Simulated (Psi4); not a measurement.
Energy and gradient calculation of Si3H6

System: Si3H6, SMILES [SiH2]1[SiH2][SiH2]1.
Method: HF/def2-SVP, RHF (Psi4 1.11).

The geometry comes from this level: PBE0-D4/def2-TZVP.

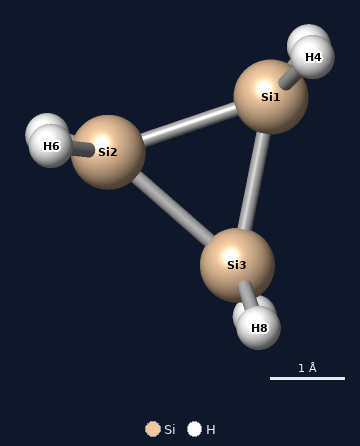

Figure 1. The structure (ball-and-stick view, seen at a tilt; atoms are numbered from 1 in the order of the input).

Input file (run.py):
```python
import psi4

psi4.set_memory('1600 MB')
psi4.set_num_threads(1)
psi4.set_output_file('h6si3.out', False)

molecule = psi4.geometry("""
Si    -1.199300    -0.172100    -0.584000
Si     0.903000     0.831000    -0.550500
Si     0.296900    -0.660200     1.133600
H     -1.471300    -1.214000    -1.604800
H     -2.386800     0.661400    -0.273000
H      1.910400     0.400500    -1.551100
H      0.993300     2.274300    -0.218200
H      0.935100    -1.999400     1.160100
H      0.018700    -0.121600     2.487900
units angstrom
symmetry c1
""")

psi4.set_options({
    'basis': 'def2-SVP',
    'scf_type': 'df',
    'scf_initial_accelerator': 'ediis',
})

energy_value = psi4.gradient("hf")
print('gradient / Eh bohr^-1')
print(energy_value.np.round(6))
for k, v in sorted(psi4.core.scalar_variables().items()):
    print(f'{k:45s} {v:18.10f}')
```

Machine: 1 thread of Intel Xeon @ 2.50GHz (Skylake/Cascade Lake), 64 GiB of memory available, shared host.

Launch command:
```bash
python run.py
```

Log:
```
Psi4 1.11 release

gradient() will perform analytic gradient computation.

   => Loading Basis Set <=

    Name: DEF2-SVP
    Role: ORBITAL
    Keyword: BASIS

         ---------------------------------------------------------
                                   SCF
                              RHF Reference
                        1 Threads,   1525 MiB Core
         ---------------------------------------------------------

  ==> Geometry <==

    Molecular point group: c1
    Full point group: C1

    Geometry (in Angstrom), charge = 0, multiplicity = 1:

       Center              X                  Y                   Z               Mass
    ------------   -----------------  -----------------  -----------------  -----------------
         SI          -1.199479838510    -0.171709229811    -0.583730242234    27.976926534650
         SI           0.902820161490     0.831390770189    -0.550230242234    27.976926534650
         SI           0.296720161490    -0.659809229811     1.133869757766    27.976926534650
         H           -1.471479838510    -1.213609229811    -1.604530242234     1.007825032230
         H           -2.386979838510     0.661790770189    -0.272730242234     1.007825032230
         H            1.910220161490     0.400890770189    -1.550830242234     1.007825032230
         H            0.993120161490     2.274690770189    -0.217930242234     1.007825032230
         H            0.934920161490    -1.999009229811     1.160369757766     1.007825032230
         H            0.018520161490    -0.121209229811     2.488169757766     1.007825032230

  Running in c1 symmetry.

  Rotational constants: A =      0.16972  B =      0.16971  C =      0.09359 [cm^-1]
  Rotational constants: A =   5088.04014  B =   5087.82917  C =   2805.67837 [MHz]
  Nuclear repulsion =  192.610698177000444

  Charge       = 0
  Multiplicity = 1
  Electrons    = 48
  Nalpha       = 24
  Nbeta        = 24

  ==> Algorithm <==

  SCF Algorithm Type is DF.
  DIIS enabled.
  MOM disabled.
  Fractional occupation disabled.
  Guess Type is SAD.
  Energy threshold   = 1.00e-08
  Density threshold  = 1.00e-08
  Integral threshold = 1.00e-12

  ==> Primary Basis <==

  Basis Set: DEF2-SVP
    Blend: DEF2-SVP
    Number of shells: 42
    Number of basis functions: 84
    Number of Cartesian functions: 87
    Spherical Harmonics?: true
    Max angular momentum: 2

   => Loading Basis Set <=

    Name: (DEF2-SVP AUX)
    Role: JKFIT
    Keyword: DF_BASIS_SCF

  ==> Integral Setup <==

  DFHelper Memory: AOs need 0.029 GiB; user supplied 1.118 GiB.
  SCF_SUBTYPE=INCORE selected. In-core MEM_DF algorithm will be used.
  Using in-core AOs.

  ==> MemDFJK: Density-Fitted J/K Matrices <==

    J tasked:                   Yes
    K tasked:                   Yes
    wK tasked:                   No
    Memory [MiB]:              1144
    Algorithm:                 Core
    Schwarz Cutoff:           1E-12
    Mask sparsity (%):       1.4172
    Fitting Condition:        1E-10

   => Auxiliary Basis Set <=

  Basis Set: (DEF2-SVP AUX)
    Blend: DEF2-UNIVERSAL-JKFIT
    Number of shells: 150
    Number of basis functions: 492
    Number of Cartesian functions: 585
    Spherical Harmonics?: true
    Max angular momentum: 4

  Minimum eigenvalue in the overlap matrix is 6.4082762507E-03.
  Reciprocal condition number of the overlap matrix is 1.3080082405E-03.
    Using symmetric orthogonalization.

  ==> Pre-Iterations <==

  SCF Guess: Superposition of Atomic Densities via on-the-fly atomic UHF (no occupation information).

   -------------------------
    Irrep   Nso     Nmo
   -------------------------
     A         84      84
   -------------------------
    Total      84      84
   -------------------------

  ==> Iterations <==

                           Total Energy        Delta E     RMS |[F,P]|

   @DF-RHF iter SAD:  -869.47515940886069   -8.69475e+02   0.00000e+00
   @DF-RHF iter   1:  -869.91317908249505   -4.38020e-01   2.01394e-03 EDIIS/DIIS
   @DF-RHF iter   2:  -869.95318569884660   -4.00066e-02   6.99746e-04 EDIIS/DIIS
   @DF-RHF iter   3:  -869.95840378061371   -5.21808e-03   2.50887e-04 EDIIS/DIIS
   @DF-RHF iter   4:  -869.95914211142076   -7.38331e-04   4.36500e-05 DIIS
   @DF-RHF iter   5:  -869.95917537649007   -3.32651e-05   9.98728e-06 DIIS
   @DF-RHF iter   6:  -869.95917737977243   -2.00328e-06   1.87835e-06 DIIS
   @DF-RHF iter   7:  -869.95917743562893   -5.58565e-08   2.07496e-07 DIIS
   @DF-RHF iter   8:  -869.95917743619907   -5.70139e-10   2.44718e-08 DIIS
   @DF-RHF iter   9:  -869.95917743620362   -4.54747e-12   2.80534e-09 DIIS
  Energy and wave function converged.

  ==> Post-Iterations <==

    Orbital Energies [Eh]
    ---------------------

    Doubly Occupied:

       1A    -68.751841     2A    -68.751839     3A    -68.751774
       4A     -6.126934     5A     -6.126728     6A     -6.126727
       7A     -4.237634     8A     -4.236908     9A     -4.236907
      10A     -4.236300    11A     -4.236225    12A     -4.236224
      13A     -4.236204    14A     -4.236202    15A     -4.235974
      16A     -0.797758    17A     -0.657490    18A     -0.657486
      19A     -0.518417    20A     -0.494986    21A     -0.482448
      22A     -0.482444    23A     -0.336758    24A     -0.336746

    Virtual:

      25A      0.086901    26A      0.138535    27A      0.152799
      28A      0.157141    29A      0.157144    30A      0.214631
      31A      0.214634    32A      0.253137    33A      0.253145
      34A      0.263866    35A      0.372801    36A      0.394956
      37A      0.394957    38A      0.426399    39A      0.474938
      40A      0.474956    41A      0.477256    42A      0.477258
      43A      0.606853    44A      0.653385    45A      0.653387
      46A      0.665511    47A      0.671612    48A      0.699249
      49A      0.699255    50A      0.718138    51A      0.718144
      52A      0.750974    53A      0.771018    54A      0.795581
      55A      0.795589    56A      0.803669    57A      0.803673
      58A      0.956769    59A      0.956780    60A      1.041597
      61A      1.086402    62A      1.157034    63A      1.198490
      64A      1.198499    65A      1.232665    66A      1.232671
      67A      1.682185    68A      1.751480    69A      1.751487
      70A      1.811989    71A      1.811993    72A      1.845127
      73A      1.853804    74A      1.853808    75A      1.889693
      76A      1.924867    77A      2.021268    78A      2.021275
      79A      2.253190    80A      2.344011    81A      2.344017
      82A      2.446347    83A      2.518162    84A      2.518168

    Final Occupation by Irrep:
              A
    DOCC [    24 ]
    NA   [    24 ]
    NB   [    24 ]

  @DF-RHF Final Energy:  -869.95917743620362

   => Energetics <=

    Nuclear Repulsion Energy =            192.6106981770004438
    One-Electron Energy =               -1590.0818402149902795
    Two-Electron Energy =                 527.5119646017863033
    Total Energy =                       -869.9591774362036176

Computation Completed

Properties will be evaluated at   0.000000,   0.000000,   0.000000 [a0]

Properties computed using the SCF density matrix

 Multipole Moments:

 ------------------------------------------------------------------------------------
     Multipole            Electronic (a.u.)      Nuclear  (a.u.)        Total (a.u.)
 ------------------------------------------------------------------------------------

 L = 1.  Multiply by 2.5417464519 to convert [e a0] to [Debye]
 Dipole X            :          0.0020708           -0.0015727            0.0004981
 Dipole Y            :         -0.0044152            0.0033202           -0.0010950
 Dipole Z            :         -0.0031259            0.0023591           -0.0007668
 Magnitude           :                                                    0.0014266

 ------------------------------------------------------------------------------------

	total time  =          2 seconds =       0.03 minutes

         ------------------------------------------------------------
                                   SCF GRAD
         ------------------------------------------------------------

  ==> Geometry <==

    Molecular point group: c1
    Full point group: C1

    Geometry (in Angstrom), charge = 0, multiplicity = 1:

       Center              X                  Y                   Z               Mass
    ------------   -----------------  -----------------  -----------------  -----------------
         SI          -1.199479838510    -0.171709229811    -0.583730242234    27.976926534650
         SI           0.902820161490     0.831390770189    -0.550230242234    27.976926534650
         SI           0.296720161490    -0.659809229811     1.133869757766    27.976926534650
         H           -1.471479838510    -1.213609229811    -1.604530242234     1.007825032230
         H           -2.386979838510     0.661790770189    -0.272730242234     1.007825032230
         H            1.910220161490     0.400890770189    -1.550830242234     1.007825032230
         H            0.993120161490     2.274690770189    -0.217930242234     1.007825032230
         H            0.934920161490    -1.999009229811     1.160369757766     1.007825032230
         H            0.018520161490    -0.121209229811     2.488169757766     1.007825032230

  Nuclear repulsion =  192.610698177000444

  ==> Basis Set <==

  Basis Set: DEF2-SVP
    Blend: DEF2-SVP
    Number of shells: 42
    Number of basis functions: 84
    Number of Cartesian functions: 87
    Spherical Harmonics?: true
    Max angular momentum: 2

  ==> DFJKGrad: Density-Fitted SCF Gradients <==

    Gradient:                    1
    J tasked:                  Yes
    K tasked:                  Yes
    wK tasked:                  No
    Integrals threads:           1
    Memory [MiB]:             1144
    Schwarz Cutoff:          1E-12
    Fitting Condition:       1E-10

   => Auxiliary Basis Set <=

  Basis Set: (DEF2-SVP AUX)
    Blend: DEF2-UNIVERSAL-JKFIT
    Number of shells: 150
    Number of basis functions: 492
    Number of Cartesian functions: 585
    Spherical Harmonics?: true
    Max angular momentum: 4

  -Total Gradient:
     Atom            X                  Y                   Z
    ------   -----------------  -----------------  -----------------
       1        0.009806933740     0.001399634708     0.004768696535
       2       -0.007360239961    -0.006815720993     0.004463381240
       3       -0.002415168513     0.005356913322    -0.009270779096
       4       -0.000225504202    -0.001515193190    -0.001424149888
       5       -0.001568322222     0.001267612801     0.000559821272
       6        0.001345688711    -0.000748899345    -0.001386117679
       7       -0.000015718082     0.002016080833     0.000591287616
       8        0.000896346217    -0.001877636451    -0.000120822420
       9       -0.000464015687     0.000917208320     0.001818682425

	total time  =          0 seconds =       0.00 minutes
```

Standard output:
```
gradient / Eh bohr^-1
[[ 9.807e-03  1.400e-03  4.769e-03]
 [-7.360e-03 -6.816e-03  4.463e-03]
 [-2.415e-03  5.357e-03 -9.271e-03]
 [-2.260e-04 -1.515e-03 -1.424e-03]
 [-1.568e-03  1.268e-03  5.600e-04]
 [ 1.346e-03 -7.490e-04 -1.386e-03]
 [-1.600e-05  2.016e-03  5.910e-04]
 [ 8.960e-04 -1.878e-03 -1.210e-04]
 [-4.640e-04  9.170e-04  1.819e-03]]
CURRENT ENERGY                                   -869.9591774362
CURRENT REFERENCE ENERGY                         -869.9591774362
DD SOLVATION ENERGY                                 0.0000000000
HF KINETIC ENERGY                                 869.8400513391
HF POTENTIAL ENERGY                             -1739.7992287753
HF TOTAL ENERGY                                  -869.9591774362
HF VIRIAL RATIO                                     2.0001369517
NUCLEAR REPULSION ENERGY                          192.6106981770
ONE-ELECTRON ENERGY                             -1590.0818402150
PCM POLARIZATION ENERGY                             0.0000000000
PE ENERGY                                           0.0000000000
SCF ITERATION ENERGY                             -869.9591774362
SCF ITERATIONS                                      9.0000000000
SCF TOTAL ENERGY                                 -869.9591774362
TWO-ELECTRON ENERGY                               527.5119646018
```

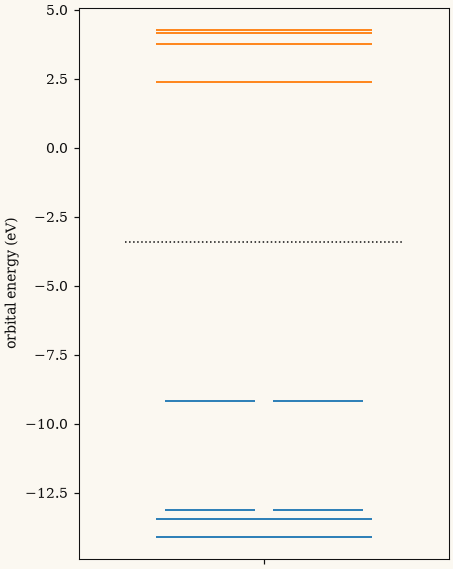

Figure 2. Orbital energies near the frontier; the dotted line parts filled from empty levels, and levels within 0.02 eV of each other stand side by side. Highest filled −9.16 eV, lowest empty 2.36 eV, 11.52 eV apart.

Summary:

| quantity | value |
| --- | --- |
| outcome | converged |
| total energy | −869.959177 hartree |
| basis functions | 84 |
| largest force | 0.565 eV/Å |
| HOMO | −9.16 eV |
| LUMO | 2.36 eV |
| dipole moment | 0.00 D |
| wall time | 3.9 s |
| peak memory | 0.24 GiB |
